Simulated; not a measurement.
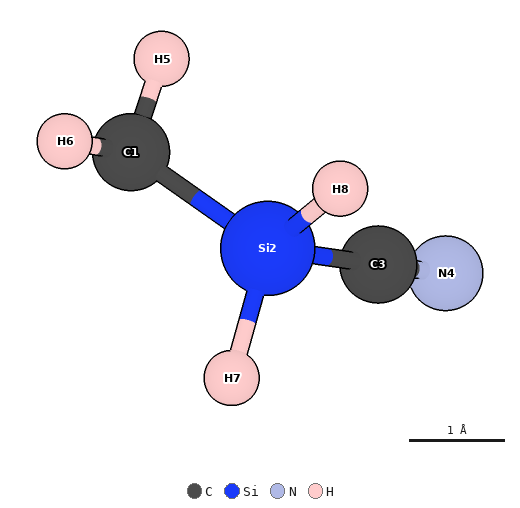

**Figure 1.** The input geometry (ball-and-stick view, seen at a tilt; atoms are numbered from 1 in the order of the input). Bond lengths as drawn: C–H 1.09 Å, C–N 1.15 Å, C–Si 1.86 Å and H–Si 1.48 Å.

Geometry relaxation, with input and output: C₂H₄NSi

- system: C₂H₄NSi, multiplicity 2
- method: wB97X-V/def2-SVP, UKS

Figures and captions count atoms from 1; the log counts them from 0 in places.

## The program's output
```
The last accepted step is kept in runs//last_step.txt (removed where the run ends without a failure and the disk answers)
Functional definition: wB97X-V
  name "wB97X-V"
  parameter omega = 0.3/bohr
  parameter cx = 0.167
  parameter cx1 = 0.603
  parameter cx2 = 1.194
  parameter css0 = 0.556
  parameter css1 = -0.257
  parameter cos0 = 1.219
  parameter cos1 = -1.850
  parameter b = 6.0
  parameter c = 0.01
  exchange = spin_sum(e_x_unif_sr(omega)*poly(b97_u_x, 1 - cx, cx1, cx2)) + cx*exact_x_sr(omega) + exact_x_lr(omega)
  correlation = spin_sum(e_c_pw_same_spin*poly(b97_u_same, css0, css1))
      + integral(e_c_pw_opposite_spin*poly(b97_u_opposite, cos0, cos1)) + vv10(b, c)
881 factors; integrals over basis functions are off by at most 4.4e-4 eV
293 factors; integrals over basis functions are off by at most 1.3e-6 eV
mean field evaluation 1: about -11493.2293 eV, gradient 2.6e1 eV
mean field evaluation 2: about -11492.6632 eV, gradient 3.1e1 eV
mean field evaluation 4: about -11496.6661 eV, gradient 1.3e0 eV
mean field evaluation 8: about -11496.7071 eV, gradient 4.2e-2 eV
mean field evaluation 16: about -11496.7072 eV, gradient 2.7e-4 eV
mean field -11496.70719951 eV, -422.4961968341 hartree, gradient 1.5e-5 eV, S^2 0.753049; 0 other end points of the search recorded, 0 dependent functions left out
the calculation of the forces begins
reference -11496.70719813 eV, -422.4961967834 hartree; 19, 18 occupied and 61, 62 virtual orbitals, 881 factors
relax step   1: F+E_penalty+E_count = -11496.70719951 eV  Δ(F+E_penalty+E_count) = +0.000e0 eV  max|allowed force component| = 1.785e0 eV/Å  Δτ_max = 0.0000 Å  (34 SCF iters, accepted)
these checks for a lower state are left out or cut short: starts, cluster_reference, orbital_swaps, neighbouring_geometries, increment
881 factors; integrals over basis functions are off by at most 5.0e-4 eV
293 factors; integrals over basis functions are off by at most 1.4e-6 eV
mean field -11496.94171155 eV, -422.5048149925 hartree, gradient 2.6e-5 eV, S^2 0.753554; 0 other end points of the search recorded, 0 dependent functions left out
the calculation of the forces begins
reference -11496.94171011 eV, -422.5048149397 hartree; 19, 18 occupied and 61, 62 virtual orbitals, 881 factors
relax step   2: F+E_penalty+E_count = -11496.94171155 eV  Δ(F+E_penalty+E_count) = -2.345e-1 eV  max|allowed force component| = 1.213e0 eV/Å  Δτ_max = 0.1704 Å  (37 SCF iters, accepted)
these checks for a lower state are left out or cut short: starts, cluster_reference, orbital_swaps, neighbouring_geometries, increment
881 factors; integrals over basis functions are off by at most 5.2e-4 eV
293 factors; integrals over basis functions are off by at most 1.3e-6 eV
mean field evaluation 32: about -11497.0077 eV, gradient 3.0e-3 eV
mean field -11497.00768836 eV, -422.5072395955 hartree, gradient 1.9e-5 eV, S^2 0.753280; 0 other end points of the search recorded, 0 dependent functions left out
the calculation of the forces begins
reference -11497.00768693 eV, -422.5072395428 hartree; 19, 18 occupied and 61, 62 virtual orbitals, 881 factors
relax step   3: F+E_penalty+E_count = -11497.00768836 eV  Δ(F+E_penalty+E_count) = -6.598e-2 eV  max|allowed force component| = 1.020e0 eV/Å  Δτ_max = 0.2000 Å  (38 SCF iters, accepted)
these checks for a lower state are left out or cut short: starts, cluster_reference, orbital_swaps, neighbouring_geometries, increment
881 factors; integrals over basis functions are off by at most 5.0e-4 eV
293 factors; integrals over basis functions are off by at most 1.3e-6 eV
mean field -11497.03881036 eV, -422.5083833078 hartree, gradient 2.2e-5 eV, S^2 0.753196; 0 other end points of the search recorded, 0 dependent functions left out
the calculation of the forces begins
reference -11497.03880893 eV, -422.5083832552 hartree; 19, 18 occupied and 61, 62 virtual orbitals, 881 factors
relax step   4: F+E_penalty+E_count = -11497.03881036 eV  Δ(F+E_penalty+E_count) = -3.112e-2 eV  max|allowed force component| = 1.141e0 eV/Å  Δτ_max = 0.0966 Å  (40 SCF iters, accepted)
these checks for a lower state are left out or cut short: starts, cluster_reference, orbital_swaps, neighbouring_geometries, increment
881 factors; integrals over basis functions are off by at most 4.9e-4 eV
293 factors; integrals over basis functions are off by at most 1.3e-6 eV
mean field -11497.05964000 eV, -422.5091487830 hartree, gradient 1.4e-5 eV, S^2 0.753213; 0 other end points of the search recorded, 0 dependent functions left out
the calculation of the forces begins
reference -11497.05963856 eV, -422.5091487303 hartree; 19, 18 occupied and 61, 62 virtual orbitals, 881 factors
relax step   5: F+E_penalty+E_count = -11497.05964000 eV  Δ(F+E_penalty+E_count) = -2.083e-2 eV  max|allowed force component| = 1.184e-1 eV/Å  Δτ_max = 0.0528 Å  (37 SCF iters, accepted)
these checks for a lower state are left out or cut short: starts, cluster_reference, orbital_swaps, neighbouring_geometries, increment
881 factors; integrals over basis functions are off by at most 4.9e-4 eV
293 factors; integrals over basis functions are off by at most 1.3e-6 eV
mean field -11497.06107184 eV, -422.5092014023 hartree, gradient 8.2e-6 eV, S^2 0.753218; 0 other end points of the search recorded, 0 dependent functions left out
the calculation of the forces begins
reference -11497.06107041 eV, -422.5092013496 hartree; 19, 18 occupied and 61, 62 virtual orbitals, 881 factors
relax step   6: F+E_penalty+E_count = -11497.06107184 eV  Δ(F+E_penalty+E_count) = -1.432e-3 eV  max|allowed force component| = 8.197e-2 eV/Å  Δτ_max = 0.0373 Å  (40 SCF iters, accepted)
these checks for a lower state are left out or cut short: starts, cluster_reference, orbital_swaps, neighbouring_geometries, increment
881 factors; integrals over basis functions are off by at most 4.8e-4 eV
293 factors; integrals over basis functions are off by at most 1.3e-6 eV
mean field -11497.06140309 eV, -422.5092135756 hartree, gradient 7.6e-6 eV, S^2 0.753222; 0 other end points of the search recorded, 0 dependent functions left out
the calculation of the forces begins
reference -11497.06140166 eV, -422.5092135229 hartree; 19, 18 occupied and 61, 62 virtual orbitals, 881 factors
relax step   7: F+E_penalty+E_count = -11497.06140309 eV  Δ(F+E_penalty+E_count) = -3.313e-4 eV  max|allowed force component| = 9.574e-3 eV/Å  Δτ_max = 0.0152 Å  (39 SCF iters, accepted)
881 factors; integrals over basis functions are off by at most 4.8e-4 eV
293 factors; integrals over basis functions are off by at most 1.3e-6 eV
mean field evaluation 64: about -11497.0356 eV, gradient 9.9e-2 eV
```

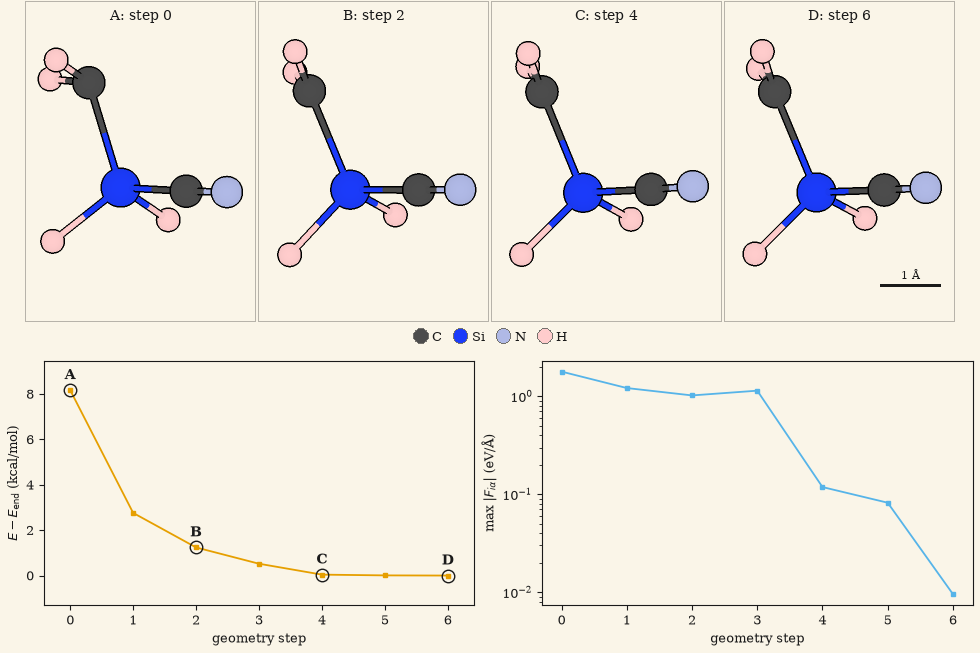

**Figure 2.** Frames of the relaxation (ball-and-stick view, seen at a tilt) above the curves, on which the letters mark them (the first geometry is step 0 here and step 1 in the log).

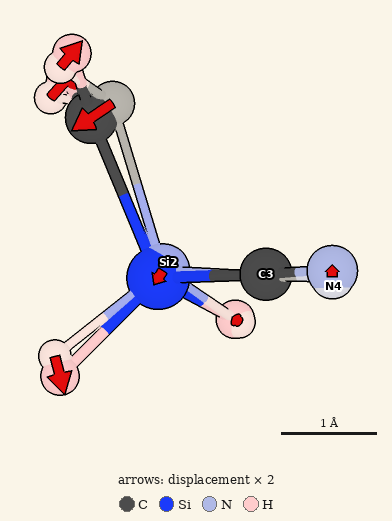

**Figure 3.** Start (faint) and end (solid) with the displacements as red arrows, magnified 2 times (ball-and-stick view, seen at a tilt). The two geometries are laid on each other by the best rigid fit. The energy falls by 8.17 kcal/mol in 6 geometry steps. The largest force component goes from 1.8 to 0.0096 eV/Å. The largest move after the best rigid fit is that of C1, 0.27 Å. Largest moves by element: C 0.27 Å, H 0.25 Å, Si 0.10 Å, N 0.07 Å. Among the contacts that change: Si2–C3 1.855 → 1.874 Å, C1–Si2 1.859 → 1.846 Å, C3–N4 1.152 → 1.159 Å, Si2–H7 1.482 → 1.487 Å. Among the angles that change: Si2–C1–H6 110.1° → 122.3°, Si2–C1–H5 110.7° → 122.4°, H5–C1–H6 108.4° → 115.3°. (Atoms are counted from 1 in the order of the input.)

```
mean field -11497.06140309 eV, -422.5092135756 hartree, gradient 7.6e-6 eV, S^2 0.753222; 1 other end points of the search recorded, 0 dependent functions left out
the calculation of the forces begins
reference -11497.06140166 eV, -422.5092135229 hartree; 19, 18 occupied and 61, 62 virtual orbitals, 881 factors
Total energy: -11497.06140166 eV, -422.5092135229 hartree
Atom 0 at    -0.697233     0.991349    -0.232386 Å, force     0.005205     0.006864    -0.000643 eV/Å
Atom 1 at    -0.155598    -0.573845     0.581934 Å, force     0.000815    -0.001257     0.000926 eV/Å
Atom 2 at     1.635157    -0.883650     0.126182 Å, force    -0.009574     0.000956     0.002937 eV/Å
Atom 3 at     2.743393    -1.062764    -0.161204 Å, force     0.008992    -0.001307    -0.000589 eV/Å
Atom 4 at    -0.012420     1.830356    -0.405682 Å, force    -0.002845    -0.005760     0.000462 eV/Å
Atom 5 at    -1.734520     1.160034    -0.545112 Å, force    -0.004583     0.001620     0.000120 eV/Å
Atom 6 at    -0.943335    -1.745245     0.114995 Å, force     0.000649    -0.000530     0.001047 eV/Å
Atom 7 at    -0.193044    -0.508636     2.070872 Å, force     0.001341    -0.000585    -0.004259 eV/Å
Dipole moment:    -0.730444     0.260562     0.104545 e Å
```

## Trajectory as extended XYZ (Å, eV, eV/Å), 7 frames, from step=1 to step=7
```
8
Properties=species:S:1:pos:R:3:forces:R:3 step=1 energy=-11496.70720
C    -0.6720    0.9311   -0.4975   -0.0487  -0.1602   1.7847
Si   -0.1468   -0.5546    0.4883   -0.0478  -0.3534  -0.6628
C     1.6383   -0.9101    0.1298   -0.4723   0.1052   0.1457
N     2.7473   -1.1124   -0.1076    0.8631  -0.1661  -0.1763
H    -0.0728    1.8034   -0.2298    0.3699   0.4228  -0.6255
H    -1.7219    1.1604   -0.3009   -0.4952   0.0889  -0.6510
H    -0.8933   -1.7794    0.1170   -0.0927  -0.0865   0.0361
H    -0.2364   -0.3308    1.9503   -0.0762   0.1494   0.1491
8
Properties=species:S:1:pos:R:3:forces:R:3 step=2 energy=-11496.94171
C    -0.6958    0.9590   -0.3311   -0.4159   1.2134   0.2901
Si   -0.1332   -0.6101    0.5087   -0.2761   0.4660  -0.0777
C     1.6663   -0.9329    0.1330    0.2043   0.0141  -0.1192
N     2.7844   -1.1153   -0.1162   -0.1444   0.0081   0.0535
H    -0.0473    1.8937   -0.3434   -0.5310  -1.1382  -0.1239
H    -1.7966    1.2263   -0.4071    1.0884  -0.4726  -0.0636
H    -0.9023   -1.8238    0.1284    0.0072   0.0508  -0.0680
H    -0.2331   -0.3894    1.9773    0.0675  -0.1416   0.1089
8
Properties=species:S:1:pos:R:3:forces:R:3 step=3 energy=-11497.00769
C    -0.6920    0.9910   -0.2480   -0.2300   0.2426  -0.0668
Si   -0.1448   -0.5362    0.5542    0.1772  -1.0202   0.8408
C     1.6577   -0.8819    0.1249   -0.6818   0.0824   0.0532
N     2.7648   -1.0826   -0.1386    0.4320  -0.0694  -0.0910
H    -0.0229    1.8410   -0.3877   -0.0861   0.2627  -0.1455
H    -1.7485    1.0787   -0.5333    0.1160   0.2744  -0.0935
H    -1.0085   -1.6794    0.0999    0.2919   0.1237   0.0450
H    -0.1633   -0.5232    2.0781   -0.0192   0.1038  -0.5422
8
Properties=species:S:1:pos:R:3:forces:R:3 step=4 energy=-11497.03881
C    -0.6605    0.9842   -0.2429   -0.3748  -0.0395   0.0657
Si   -0.1778   -0.5802    0.5941    0.0995  -0.0337   0.2090
C     1.5977   -0.8594    0.1067    1.1406  -0.3442  -0.1895
N     2.7155   -1.0207   -0.1838   -0.8592   0.1461   0.1930
H     0.0084    1.8429   -0.3604    0.0373   0.0052  -0.0139
H    -1.6884    1.1155   -0.5995   -0.0050   0.1505  -0.0768
H    -0.9770   -1.7540    0.1411    0.0193   0.0939   0.0027
H    -0.1755   -0.5207    2.0941   -0.0578   0.0216  -0.1902
8
Properties=species:S:1:pos:R:3:forces:R:3 step=5 energy=-11497.05964
C    -0.6973    0.9839   -0.2335    0.0276   0.1099  -0.0098
Si   -0.1572   -0.5750    0.5898   -0.1184  -0.0515   0.0439
C     1.6273   -0.8768    0.1185    0.1154  -0.0335  -0.0141
N     2.7338   -1.0473   -0.1824   -0.0505   0.0072   0.0161
H    -0.0027    1.8241   -0.3660   -0.0507  -0.0114  -0.0137
H    -1.7193    1.1579   -0.5940    0.0384  -0.0338   0.0286
H    -0.9510   -1.7474    0.1368    0.0139  -0.0134  -0.0173
H    -0.1911   -0.5118    2.0804    0.0243   0.0265  -0.0336
8
Properties=species:S:1:pos:R:3:forces:R:3 step=6 energy=-11497.06107
C    -0.6953    0.9891   -0.2332   -0.0223   0.0017  -0.0028
Si   -0.1607   -0.5769    0.5834    0.0563  -0.0149  -0.0028
C     1.6322   -0.8824    0.1233    0.0427  -0.0117  -0.0079
N     2.7412   -1.0532   -0.1693   -0.0820   0.0092   0.0250
H    -0.0062    1.8272   -0.3922   -0.0005   0.0017  -0.0045
H    -1.7283    1.1624   -0.5581    0.0024  -0.0014   0.0016
H    -0.9460   -1.7535    0.1235    0.0020   0.0200  -0.0027
H    -0.1945   -0.5052    2.0722    0.0013  -0.0047  -0.0057
8
Properties=species:S:1:pos:R:3:forces:R:3 step=7 energy=-11497.06140
C    -0.6972    0.9913   -0.2324    0.0052   0.0069  -0.0006
Si   -0.1556   -0.5738    0.5819    0.0008  -0.0013   0.0009
C     1.6352   -0.8837    0.1262   -0.0096   0.0010   0.0029
N     2.7434   -1.0628   -0.1612    0.0090  -0.0013  -0.0006
H    -0.0124    1.8304   -0.4057   -0.0028  -0.0058   0.0005
H    -1.7345    1.1600   -0.5451   -0.0046   0.0016   0.0001
H    -0.9433   -1.7452    0.1150    0.0006  -0.0005   0.0010
H    -0.1930   -0.5086    2.0709    0.0013  -0.0006  -0.0043
```

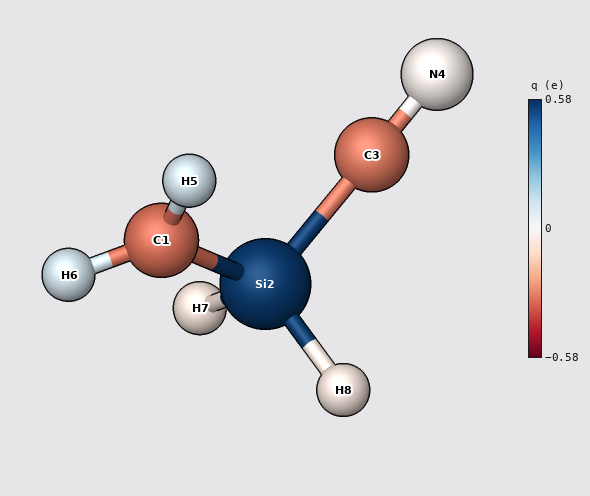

**Figure 4.** Mulliken charges, as the colour of each atom (ball-and-stick view, seen at a tilt; atoms are numbered from 1 in the order of the input). By element: C −0.31 to −0.30, Si +0.55, N −0.02 and H −0.06 to +0.10 e.

This output came from the following input.

## The input
```yaml
crystal:
  periodic: [false, false, false]
  atoms:
    - {symbol: C, position_ang: [-0.672000, 0.931100, -0.497500]}
    - {symbol: Si, position_ang: [-0.146800, -0.554600, 0.488300]}
    - {symbol: C, position_ang: [1.638300, -0.910100, 0.129800]}
    - {symbol: N, position_ang: [2.747300, -1.112400, -0.107600]}
    - {symbol: H, position_ang: [-0.072800, 1.803400, -0.229800]}
    - {symbol: H, position_ang: [-1.721900, 1.160400, -0.300900]}
    - {symbol: H, position_ang: [-0.893300, -1.779400, 0.117000]}
    - {symbol: H, position_ang: [-0.236400, -0.330800, 1.950300]}
basis:
  gaussian: {orbitals: def2-SVP}
magnetization: {spin_polarized: true, initial_magnetization: 1}
hamiltonian: {xc: {name: wB97X-V}}
relax: {}
```

Command:
```bash
dft run molecule.yaml --threads 1 --pin off --max-ram 3480MiB --events-out events.jsonl --progress --plain --runs-dir runs
```

## Summary

| quantity | value |
| --- | --- |
| outcome | converged |
| total energy | −422.509214 hartree |
| basis functions | 80 |
| largest force | 0.010 eV/Å |
| ⟨S²⟩ | 0.753 |
| SCF solution under orbital rotations | stable |
| dipole moment | 3.76 D |
| hardware | 1 thread of Arm Neoverse V2, 24 GiB of memory available, shared host |
| wall time | 91 s |
| peak memory | 0.31 GiB |
